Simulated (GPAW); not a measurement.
# Where the electrons go in NaWO₃

NaWO₃ in the cubic space group Pm3̄m, a = 3.915 Å. Plotted is the density by PBE in GPAW (a 550 eV cutoff and 5 × 5 × 5 k-points) minus the superposed densities of free spherical atoms, in a plane that holds the shortest W–O distance. The geometry is the one relaxed with PBE. Red marks more electrons than in the free atoms, blue fewer; grey discs hide the 0.65 Å about each nucleus in or near the plane.

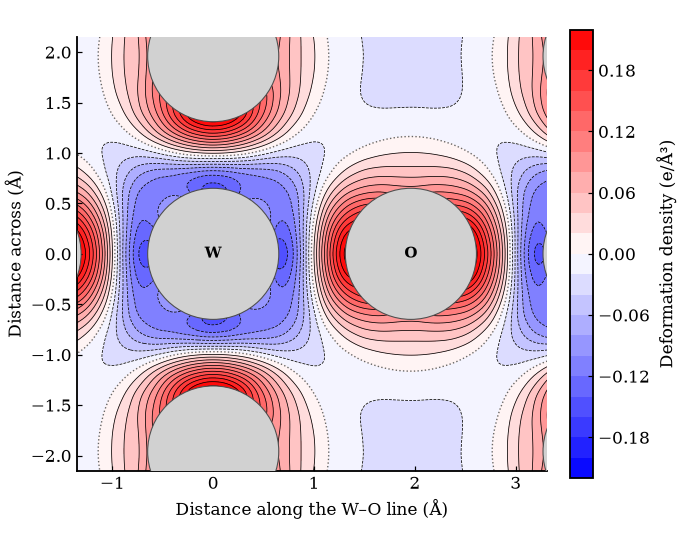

W and O are 1.96 Å apart. Halfway between them the deformation density is 0.005 e/Å³. Summed over the region nearest to each atom, the charges are O −0.30 e, Na +0.34 e and W +0.56 e (positive: electrons lost). In the whole cell, more than half an ångström from the nuclei, the deformation density runs from −0.178 to 0.277 e/Å³. Whether NaWO₃ takes this structure at room conditions isn't tested here.

Unless a measurement is named, the values are calculated.

Run time: 9.9 s on 4 MPI ranks of Arm Neoverse V1, shared host (GPAW, SCF and density, PBE, NaWO3, 5 atoms, k-mesh 5×5×5, cutoff 550 eV).
